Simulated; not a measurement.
## Electronic structure of C2H9AlGe in real space

```json
{"atom": "C", "x (Å)": "-0.4924", "y (Å)": "1.9378", "z (Å)": "-0.5374"}
{"atom": "Al", "x (Å)": "0.0906", "y (Å)": "0.1670", "z (Å)": "0.0509"}
{"atom": "C", "x (Å)": "1.6465", "y (Å)": "-0.0011", "z (Å)": "1.2229"}
{"atom": "Ge", "x (Å)": "-1.1250", "y (Å)": "-1.8780", "z (Å)": "-0.6707"}
{"atom": "H", "x (Å)": "0.3194", "y (Å)": "2.4586", "z (Å)": "-1.0575"}
{"atom": "H", "x (Å)": "-0.7530", "y (Å)": "2.5615", "z (Å)": "0.3253"}
{"atom": "H", "x (Å)": "-1.3567", "y (Å)": "1.9126", "z (Å)": "-1.2044"}
{"atom": "H", "x (Å)": "1.4939", "y (Å)": "0.5674", "z (Å)": "2.1472"}
{"atom": "H", "x (Å)": "2.5349", "y (Å)": "0.4256", "z (Å)": "0.7436"}
{"atom": "H", "x (Å)": "1.8784", "y (Å)": "-1.0321", "z (Å)": "1.4985"}
{"atom": "H", "x (Å)": "-1.6623", "y (Å)": "-2.6915", "z (Å)": "0.5285"}
{"atom": "H", "x (Å)": "-2.3399", "y (Å)": "-1.6080", "z (Å)": "-1.5835"}
{"atom": "H", "x (Å)": "-0.2139", "y (Å)": "-2.8546", "z (Å)": "-1.4485"}
```

Geometry: PBE0-D4/def2-TZVP.

These are results of an electronic-structure code, RKS PBE0-D4/def2-TZVPP, not measurements.

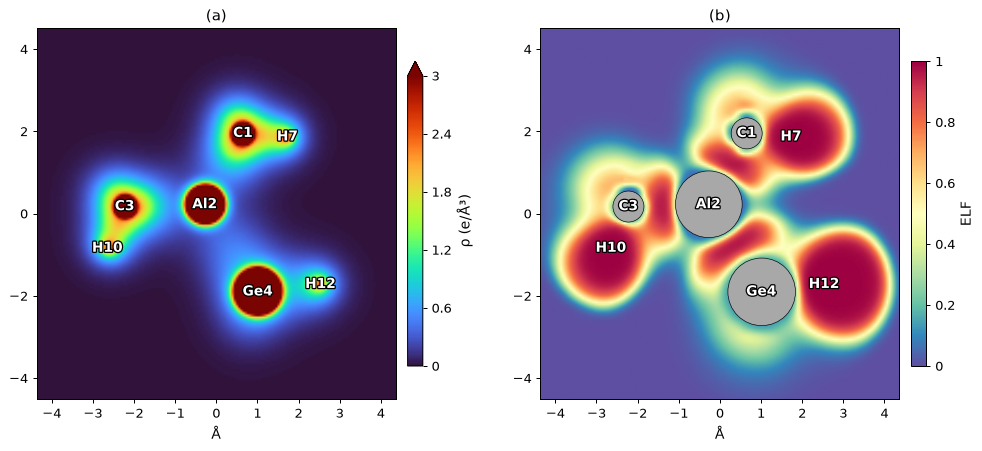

Figure 1. (a) total electron density; (b) ELF on the plane of atoms C3, Al2 and Ge4. Grey discs cover the atomic cores in the ELF map.

Question: Describe what can be read from this map.

Answer:
- The plane passes through C, Al, Ge and H nuclei.
- C–Al (1.95 Å): ρ is about 0.72 e/Å³ halfway; the ELF peaks at about 0.95 between the atoms; a shared but strongly polarised pair.
- Al–Ge (2.49 Å): ρ is about 0.49 e/Å³ halfway; the ELF peaks at about 0.95 between the atoms; a shared electron pair.
- C–H (1.09 Å): ρ is about 1.9 e/Å³ halfway; the ELF climbs to about 1 towards the hydrogen, as it does in any bond to H; a covalent bond by its length.
- Ge–H (1.54 Å): ρ at the midpoint is about 1 e/Å³; the ELF climbs to about 1 towards the hydrogen.

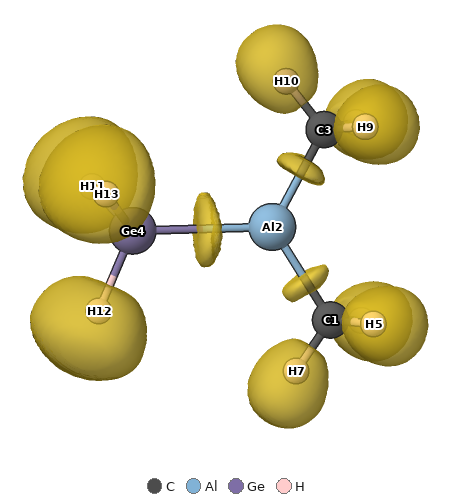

Figure 2. Isosurface of the ELF at 0.9 (yellow), seen across its widest extent. Core shells and regions of very low density are left out.

Question: Describe the localisation domains.

Answer: The surface consists of two regions between bonded Al–C atoms (shared pairs), one region between bonded Al–Ge atoms (shared pairs) and nine regions around hydrogen nuclei.

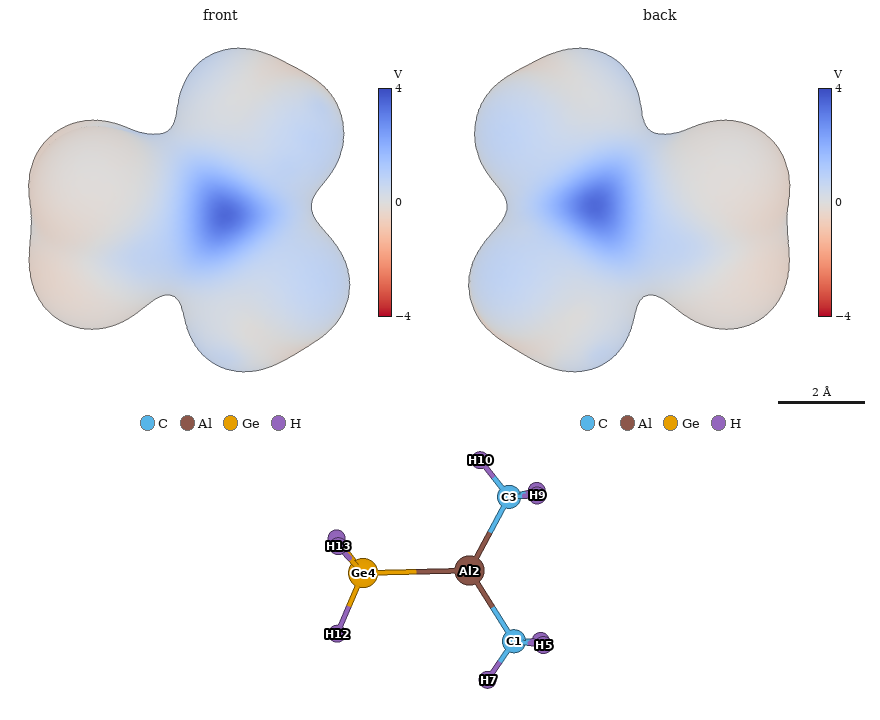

Figure 3. The molecular electrostatic potential painted on the density surface at 0.002 e/bohr³, seen from the front and from behind; red is negative and blue positive. The bare structure is drawn below in the same view.

Question: Describe the electrostatic potential map.

Answer: The most negative region (about −0.3 V) lies over the C and H atoms, the most positive (about +3.2 V) over Al2.

Run time: a run of the PBE0-D4/def2-TZVPP single point behind this (13 atoms in its input) needed 17 s of wall time on one NVIDIA H100 GPU, with 2 threads of AMD EPYC 7R13. The command was `dft run in.yaml --threads 2 --pin off --events-out ev --progress --plain --max-ram 32768MiB --backend cuda --devices 0, --max-vram 18GiB`. The host and GPU were shared, and the program was a development build.
